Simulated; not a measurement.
Input

```
crystal:
  periodic: [false, false, false]
  atoms:
    - { symbol: "N", position_ang: [-0.9757, 0.4178, -0.5039] }
    - { symbol: Si, position_ang: [-0.197, -1.0088, -0.4107] }
    - { symbol: "N", position_ang: [0.9983, -0.3536, 0.5437] }
    - { symbol: H, position_ang: [-1.9325, 0.321, -0.7355] }
    - { symbol: H, position_ang: [-1.0118, 0.8846, 0.3911] }
    - { symbol: H, position_ang: [1.2706, 0.5764, 0.1783] }
    - { symbol: H, position_ang: [1.9094, -0.9054, 0.4913] }
basis:
  gaussian: { orbitals: def2-SVP }
hamiltonian:
  xc: b3lyp
relax:
  f_tol: 0.02
  max_steps: 50
output:
  orbitals: {}
```

Run with:

```sh
dft run input.yaml --threads 1 --pin off --max-ram 2048MiB --backend cpu --events-out ev --progress --plain --runs-dir out
```

The fields are those of the run's last geometry, not of the input's.

These are results of an electronic-structure code, RKS B3LYP/def2-SVP, not measurements.

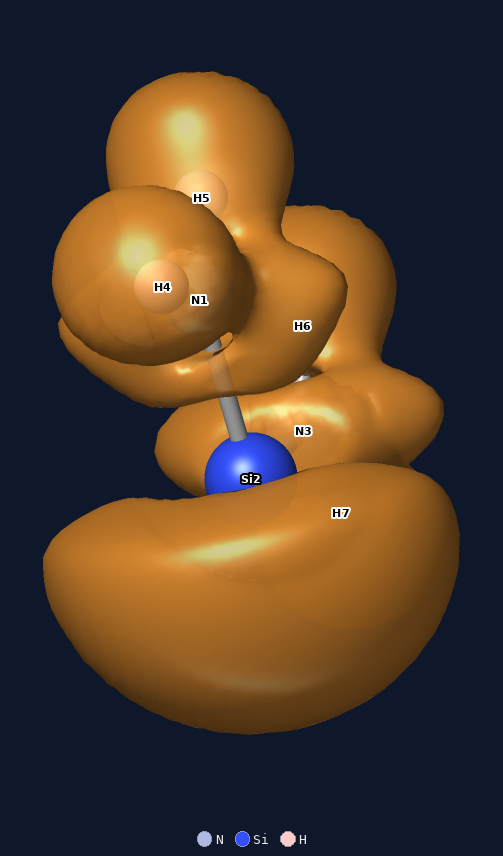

H₄N₂Si. Isosurface of the ELF at 0.75 (orange), seen at an oblique angle. Only the valence region is drawn (cores and ρ < 0.01 e/Å³ removed).

Question: Where are the electrons localised?

Answer: The surface consists of one lobe on Si, pointing away from the bonds (lone pairs) and two joined regions spread over several atoms (H, N), in which their bonds and any lone pairs are merged.

Values along some short contacts:
Si–N (1.74 Å): the ELF peaks at about 0.90 between the atoms; a shared but strongly polarised pair. N–H (1.02 Å): the ELF climbs to about 1 towards the hydrogen, as it does in any bond to H (a covalent bond by its length).

Time and hardware: the B3LYP/def2-SVP relaxation behind this (7 atoms in its input) needed 35 s (wall time) on one thread of Intel Xeon at 2.5 GHz (Skylake/Cascade Lake), with a peak memory of 0.13 GiB. The host was shared, and the program was a development build.
